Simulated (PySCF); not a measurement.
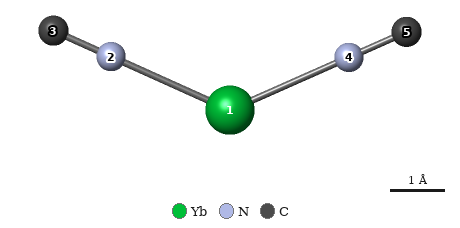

Starting structure of YbC₂N₂. A ball-and-stick model, seen face on.

Computed with RKS PBE0, Yb lcecp-0-SVP with ECP60, N def2-SVP, C def2-SVP; non-relativistic Hamiltonian with scalar-relativistic core potentials; density fitting (PySCF 2.14.0).

The input:
```
mol = gto.M(atom='''
Yb     0.00000     0.00000    -0.28008
N      2.22190    -0.00000     0.71432
C      3.29900    -0.00000     1.19632
N     -2.22190     0.00000     0.71432
C     -3.29900     0.00000     1.19632''',
    basis={'Yb': 'lcecp-0-SVP', 'N': 'def2-SVP', 'C': 'def2-SVP'},
    ecp={'Yb': 'lcecp-0-SVP'},
    charge=0, spin=0)
mf = dft.RKS(mol, xc='PBE0')
mf.grids.atom_grid = (50, 194)  # f atoms: at least (60, 302), unpruned
mf = mf.density_fit()  # Yb AutoAux, N def2-universal-JKFIT, C def2-universal-JKFIT
mf.conv_tol = 1e-08; mf.max_cycle = 55
mf.kernel(dm0)
# quasi-Newton relaxation in Cartesian coordinates to a largest gradient under 0.00045 Eh/bohr, steps kept in the point group
```

Run as
```bash
OMP_NUM_THREADS=2 python run.py
```

### Predict the outcome.

After 19 geometry steps the energy has fallen by 5.07 kcal/mol. Largest force component: 1.3 eV/Å at the start, 0.0047 eV/Å at the end. The forces were under the threshold at step 8 (counted from 0), but the run went on from there. Yb1 moves most after the best rigid fit: 0.95 Å. By element the largest moves are Yb 0.95 Å, C 0.53 Å, N 0.10 Å. Some distances before and after: Yb1–N2 2.434 → 2.318 Å. Among the angles between lasting bonds that change: N2–Yb1–N4 131.8° → 176.9°, Yb1–N2–C3 180.0° → 177.1°. The run took 49 s on 2 threads of Arm Neoverse V1, with other jobs on the host, peak memory 0.7 GiB.

Final geometry:

```xyz
5

Yb    0.0000    0.0000    0.6697
N     2.3174    0.0000    0.7323
C     3.5001    0.0000    0.7035
N    -2.3174    0.0000    0.7323
C    -3.5001    0.0000    0.7035
```

After the run, drawn alike:

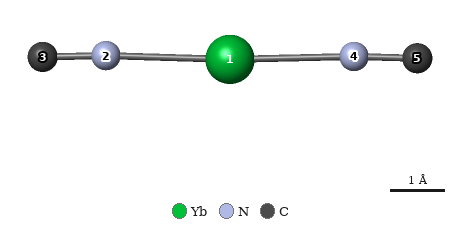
